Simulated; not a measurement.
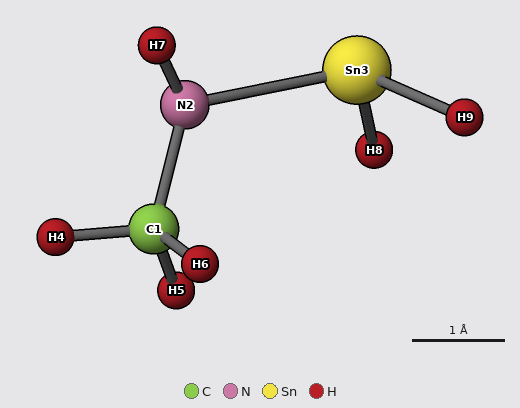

*The starting structure (ball-and-stick view, seen at a tilt; atoms are numbered from 1 in the order of the input). Sticks mark near contacts.*

Bond lengths as drawn: C–H 1.09 to 1.10 Å, C–N 1.45 Å, H–N 1.01 Å, H–Sn 1.71 to 1.72 Å and N–Sn 2.03 Å.

CH6NSn: geometry relaxation (part 1 of 2)

CH6NSn, multiplicity 2, computed with r2SCAN/def2-SVP, UKS, core potentials def2-SVP.

Figures and captions count atoms from 1; the log counts them from 0 in places.

**The input**
```yaml
crystal:
  periodic: [false, false, false]
  atoms:
    - {symbol: C, position_ang: [-0.898400, 0.758000, -0.879200]}
    - {symbol: N, position_ang: [-0.343000, -0.532900, -0.516500]}
    - {symbol: Sn, position_ang: [0.897300, -0.629400, 1.085100]}
    - {symbol: H, position_ang: [-1.664200, 0.637600, -1.652700]}
    - {symbol: H, position_ang: [-1.396800, 1.201100, -0.011700]}
    - {symbol: H, position_ang: [-0.168200, 1.494600, -1.247500]}
    - {symbol: H, position_ang: [0.037300, -1.004000, -1.326200]}
    - {symbol: H, position_ang: [-0.052600, -0.195500, 2.433700]}
    - {symbol: H, position_ang: [2.220200, 0.458400, 0.948000]}
basis:
  gaussian:
    orbitals: def2-SVP
magnetization:
  spin_polarized: true
  initial_magnetization: 1
hamiltonian:
  xc: r2scan
relax: {}
```

Machine: 1 thread of Arm Neoverse V1, 24 GiB of memory available, shared host.

Launched with:
```bash
dft run run.yaml --threads 1 --pin off --max-ram 3480MiB --events-out events.jsonl --progress --plain --runs-dir runs
```

**The program's output**
```
The last accepted step is kept in runs//last_step.txt (removed where the run ends without a failure and the disk answers)
Functional definition: r2SCAN
  name "r2SCAN"
  parameter k0 = 0.174
  parameter k1 = 0.065
  parameter a1 = 4.9479
  exchange = r2scan_x(k0 = k0, k1 = k1, a1 = a1)
  correlation = r2scan_c
969 factors; their error is unknown
mean field evaluation 1: about -8444.9018 eV, gradient 4.1e1 eV
mean field evaluation 2: about -8392.2732 eV, gradient 9.6e1 eV
mean field evaluation 4: about -8452.8029 eV, gradient 7.5e0 eV
mean field evaluation 8: about -8453.0655 eV, gradient 2.0e-1 eV
mean field evaluation 16: about -8453.0334 eV, gradient 5.7e-4 eV
mean field -8453.03338950 eV, -310.6432473923 hartree, gradient 5.3e-5 eV, S^2 0.752237; 1 other end points of the search recorded, 0 dependent functions left out
the calculation of the forces begins
reference -8453.03340326 eV, -310.6432478978 hartree; 21, 20 occupied and 63, 64 virtual orbitals, 969 factors
relax step   1: F+E_penalty+E_count = -8453.03338950 eV  Δ(F+E_penalty+E_count) = +0.000e0 eV  max|allowed force component| = 4.344e-1 eV/Å  Δτ_max = 0.0000 Å  (44 SCF iters, accepted)
these checks for a lower state are left out or cut short: starts, cluster_reference, orbital_swaps, neighbouring_geometries, increment
969 factors; their error is unknown
mean field -8453.06297335 eV, -310.6443345787 hartree, gradient 2.4e-5 eV, S^2 0.752497; 0 other end points of the search recorded, 0 dependent functions left out
[... from here on the field's lines of each further geometry are left out, up to the last ...]
relax step   2: F+E_penalty+E_count = -8453.06297335 eV  Δ(F+E_penalty+E_count) = -2.958e-2 eV  max|allowed force component| = 1.498e-1 eV/Å  Δτ_max = 0.0613 Å  (36 SCF iters, accepted)
relax step   3: F+E_penalty+E_count = -8453.06825984 eV  Δ(F+E_penalty+E_count) = -5.286e-3 eV  max|allowed force component| = 5.477e-2 eV/Å  Δτ_max = 0.0484 Å  (35 SCF iters, accepted)
relax step   4: F+E_penalty+E_count = -8453.07554794 eV  Δ(F+E_penalty+E_count) = -7.288e-3 eV  max|allowed force component| = 2.722e-1 eV/Å  Δτ_max = 0.1548 Å  (35 SCF iters, accepted)
relax step   5: F+E_penalty+E_count = -8453.08195771 eV  Δ(F+E_penalty+E_count) = -6.410e-3 eV  max|allowed force component| = 5.290e-1 eV/Å  Δτ_max = 0.1875 Å  (35 SCF iters, accepted)
relax step   6: F+E_penalty+E_count = -8453.10030189 eV  Δ(F+E_penalty+E_count) = -1.834e-2 eV  max|allowed force component| = 4.438e-1 eV/Å  Δτ_max = 0.1050 Å  (34 SCF iters, accepted)
relax step   7: F+E_penalty+E_count = -8453.15045183 eV  Δ(F+E_penalty+E_count) = -5.015e-2 eV  max|allowed force component| = 7.000e-1 eV/Å  Δτ_max = 0.1952 Å  (37 SCF iters, accepted)
relax step   8: F+E_penalty+E_count = -8453.19834220 eV  Δ(F+E_penalty+E_count) = -4.789e-2 eV  max|allowed force component| = 1.081e0 eV/Å  Δτ_max = 0.1935 Å  (36 SCF iters, accepted)
relax step   9: F+E_penalty+E_count = -8453.28470538 eV  Δ(F+E_penalty+E_count) = -8.636e-2 eV  max|allowed force component| = 8.061e-1 eV/Å  Δτ_max = 0.2000 Å  (38 SCF iters, accepted)
relax step  10: F+E_penalty+E_count = -8453.34723171 eV  Δ(F+E_penalty+E_count) = -6.253e-2 eV  max|allowed force component| = 3.548e-1 eV/Å  Δτ_max = 0.2000 Å  (34 SCF iters, accepted)
relax step  11: F+E_penalty+E_count = -8453.34190237 eV  Δ(F+E_penalty+E_count) = +5.329e-3 eV  max|allowed force component| = 1.148e0 eV/Å  Δτ_max = 0.1714 Å  (34 SCF iters, rejected (line search))
relax step  12: F+E_penalty+E_count = -8453.36522890 eV  Δ(F+E_penalty+E_count) = -1.800e-2 eV  max|allowed force component| = 1.909e-1 eV/Å  Δτ_max = 0.0836 Å  (34 SCF iters, accepted)
relax step  13: F+E_penalty+E_count = -8453.37896912 eV  Δ(F+E_penalty+E_count) = -1.374e-2 eV  max|allowed force component| = 6.538e-2 eV/Å  Δτ_max = 0.1000 Å  (33 SCF iters, accepted)
relax step  14: F+E_penalty+E_count = -8453.38681557 eV  Δ(F+E_penalty+E_count) = -7.846e-3 eV  max|allowed force component| = 1.457e-1 eV/Å  Δτ_max = 0.1500 Å  (34 SCF iters, accepted)
relax step  15: F+E_penalty+E_count = -8453.38554619 eV  Δ(F+E_penalty+E_count) = +1.269e-3 eV  max|allowed force component| = 2.446e-1 eV/Å  Δτ_max = 0.1027 Å  (33 SCF iters, rejected (line search))
relax step  16: F+E_penalty+E_count = -8453.39170580 eV  Δ(F+E_penalty+E_count) = -4.890e-3 eV  max|allowed force component| = 3.363e-2 eV/Å  Δτ_max = 0.0513 Å  (33 SCF iters, accepted)
relax step  17: F+E_penalty+E_count = -8453.39233507 eV  Δ(F+E_penalty+E_count) = -6.293e-4 eV  max|allowed force component| = 8.339e-3 eV/Å  Δτ_max = 0.0283 Å  (35 SCF iters, accepted)
relax step  18: F+E_penalty+E_count = -8453.39240103 eV  Δ(F+E_penalty+E_count) = -6.596e-5 eV  max|allowed force component| = 1.214e-2 eV/Å  Δτ_max = 0.0169 Å  (34 SCF iters, accepted)
relax step  19: F+E_penalty+E_count = -8453.39221809 eV  Δ(F+E_penalty+E_count) = +1.829e-4 eV  max|allowed force component| = 3.894e-2 eV/Å  Δτ_max = 0.0068 Å  (29 SCF iters, rejected (line search))
the calculation of the forces begins
reference -8453.39245030 eV, -310.6564426333 hartree; 21, 20 occupied and 63, 64 virtual orbitals, 969 factors
relax step  20: F+E_penalty+E_count = -8453.39243688 eV  Δ(F+E_penalty+E_count) = -3.585e-5 eV  max|allowed force component| = 1.004e-3 eV/Å  Δτ_max = 0.0033 Å  (27 SCF iters, accepted)
969 factors; their error is unknown
mean field evaluation 160: about -8386.5458 eV, gradient 9.7e1 eV
```

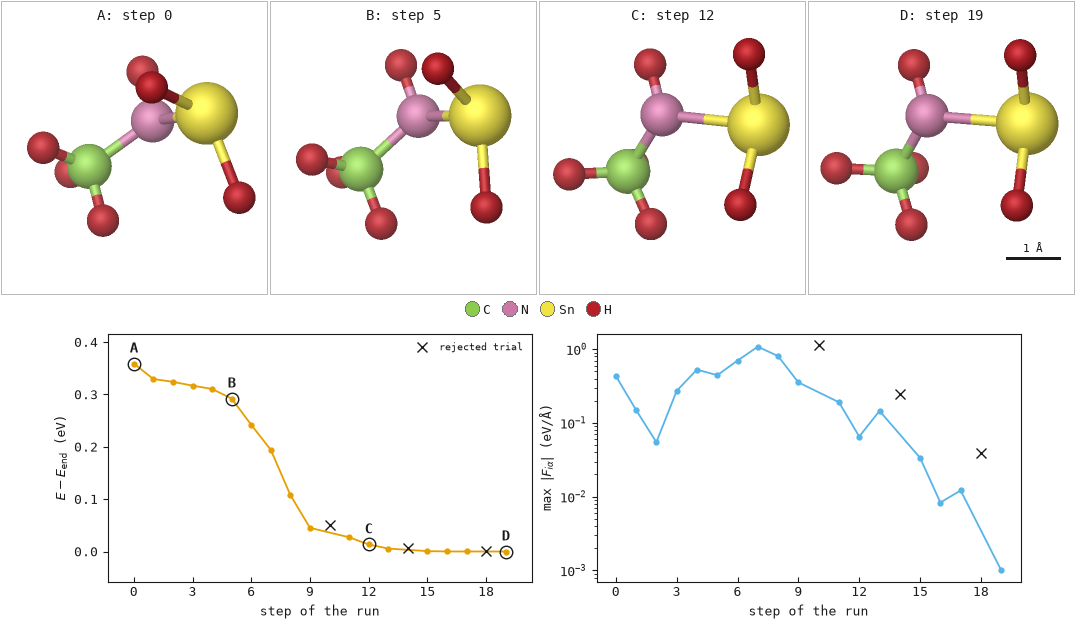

*Frames of the relaxation (ball-and-stick view, seen at a tilt) above the curves, on which the letters mark them (the first geometry is step 0 here and step 1 in the log).*

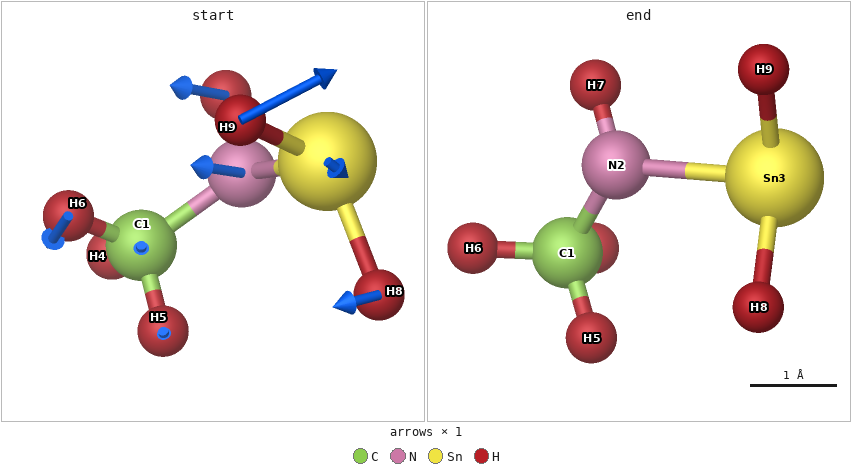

*Before (left) and after (right) the relaxation, at one scale (ball-and-stick view, seen at a tilt). The blue arrows give the displacements, at true length.*

The energy falls by 0.359 eV in 19 geometry steps. Largest force component: 0.43 eV/Å at the start, 0.001 eV/Å at the end. The line search rejected the trial steps at points 10, 14, 18 (counted from 0) and went back. The atom that moves furthest after the best rigid fit is H9 (1.32 Å). Largest moves by element: H 1.32 Å, N 0.88 Å, Sn 0.37 Å, C 0.17 Å. Distances before and after: N2–Sn3 2.028 → 2.075 Å, Sn3–H8 1.706 → 1.745 Å, Sn3–H9 1.718 → 1.745 Å, C1–H4 1.095 → 1.109 Å. Among the angles that change: N2–Sn3–H9 112.2° → 100.5°, C1–N2–Sn3 118.3° → 124.0°, N2–Sn3–H8 105.8° → 100.2°. (Atoms are counted from 1 in the order of the input.)

```
mean field -8453.39243688 eV, -310.6564421402 hartree, gradient 2.2e-5 eV, S^2 0.756115; 1 other end points of the search recorded, 0 dependent functions left out
the calculation of the forces begins
reference -8453.39245030 eV, -310.6564426333 hartree; 21, 20 occupied and 63, 64 virtual orbitals, 969 factors
Total energy: -8453.39245030 eV, -310.6564426333 hartree
Atom 0 at    -1.081249     0.734432    -0.902223 Å, force     0.000729    -0.000236     0.000513 eV/Å
Atom 1 at     0.203753     0.154492    -0.585575 Å, force    -0.000539     0.000471     0.000611 eV/Å
Atom 2 at     0.634577    -0.807986     1.202062 Å, force     0.000571    -0.000144    -0.000027 eV/Å
Atom 3 at    -1.808306     0.022602    -1.342775 Å, force    -0.000007    -0.000333     0.000055 eV/Å
Atom 4 at    -1.540158     1.156941     0.005855 Å, force    -0.000575     0.000511    -0.000066 eV/Å
Atom 5 at    -0.965944     1.565128    -1.623933 Å, force     0.000072    -0.000183     0.000188 eV/Å
Atom 6 at     0.650743    -0.248891    -1.409720 Å, force     0.000216     0.000034    -0.001004 eV/Å
Atom 7 at     0.159616     0.426057     2.340922 Å, force    -0.000623     0.000449    -0.000261 eV/Å
Atom 8 at     2.378568    -0.814875     1.148387 Å, force     0.000157    -0.000569    -0.000011 eV/Å
Dipole moment:    -0.176263    -0.044632    -0.295382 e Å
```

**Trajectory as extended XYZ (Å, eV, eV/Å), 20 frames, from step=1 to step=20**
```
9
Properties=species:S:1:pos:R:3:forces:R:3 step=1 energy=-8453.03339
C    -0.8984    0.7580   -0.8792    0.0860  -0.2079   0.0976
N    -0.3430   -0.5329   -0.5165   -0.4132   0.0565  -0.1719
Sn    0.8973   -0.6294    1.0851    0.3284  -0.4344   0.3045
H    -1.6642    0.6376   -1.6527   -0.2512  -0.0149  -0.2385
H    -1.3968    1.2011   -0.0117   -0.1592   0.1606   0.2306
H    -0.1682    1.4946   -1.2475    0.1909   0.2687  -0.1283
H     0.0373   -1.0040   -1.3262    0.1383  -0.1867  -0.2838
H    -0.0526   -0.1955    2.4337   -0.2012   0.1228   0.2136
H     2.2202    0.4584    0.9480    0.2812   0.2353  -0.0237
9
Properties=species:S:1:pos:R:3:forces:R:3 step=2 energy=-8453.06297
C    -0.9073    0.7581   -0.8817    0.0883  -0.1106   0.0841
N    -0.3366   -0.5335   -0.5285   -0.0721   0.0112   0.0194
Sn    0.9214   -0.6635    1.1011   -0.0280   0.1498   0.0718
H    -1.6868    0.6350   -1.6517   -0.0755  -0.0210  -0.0654
H    -1.4037    1.2019   -0.0049   -0.0387   0.0367   0.0723
H    -0.1861    1.5096   -1.2613    0.0434   0.0781  -0.0352
H     0.0382   -1.0058   -1.3476    0.0639  -0.0298  -0.0685
H    -0.0835   -0.1671    2.4349    0.0804  -0.0199  -0.0982
H     2.2760    0.4531    0.9728   -0.0618  -0.0945   0.0197
9
Properties=species:S:1:pos:R:3:forces:R:3 step=3 energy=-8453.06826
C    -0.9147    0.7531   -0.8779    0.0065  -0.0283   0.0054
N    -0.3365   -0.5387   -0.5384    0.0188   0.0305   0.0071
Sn    0.9138   -0.6553    1.1002   -0.0096   0.0065   0.0548
H    -1.6940    0.6312   -1.6525   -0.0157   0.0033  -0.0029
H    -1.4172    1.1857    0.0042    0.0009  -0.0058   0.0073
H    -0.1980    1.5167   -1.2503   -0.0136   0.0084  -0.0008
H     0.0599   -0.9928   -1.3604    0.0232   0.0132  -0.0007
H    -0.0810   -0.1258    2.4189    0.0150   0.0100  -0.0504
H     2.2992    0.4138    0.9891   -0.0256  -0.0377  -0.0198
9
Properties=species:S:1:pos:R:3:forces:R:3 step=4 energy=-8453.07555
C    -0.9272    0.7395   -0.8549   -0.1300   0.0824  -0.0924
N    -0.3188   -0.5478   -0.5506    0.2722  -0.0073  -0.1693
Sn    0.8998   -0.6573    1.1148   -0.1089  -0.0855  -0.0208
H    -1.6988    0.6192   -1.6440    0.0764   0.0410   0.0992
H    -1.4521    1.1338    0.0381    0.0828  -0.0762  -0.1146
H    -0.2278    1.5396   -1.1998   -0.1040  -0.1344   0.0648
H     0.1328   -0.9506   -1.3794   -0.1460   0.1221   0.1989
H    -0.1222    0.0024    2.3425    0.0161   0.0459   0.0364
H     2.3460    0.3092    0.9662    0.0413   0.0119  -0.0021
```

Time and hardware: the run behind this (9 atoms in its input) took 2.7 min on one thread of Arm Neoverse V1. The machine was shared with other jobs. The program was a development build.
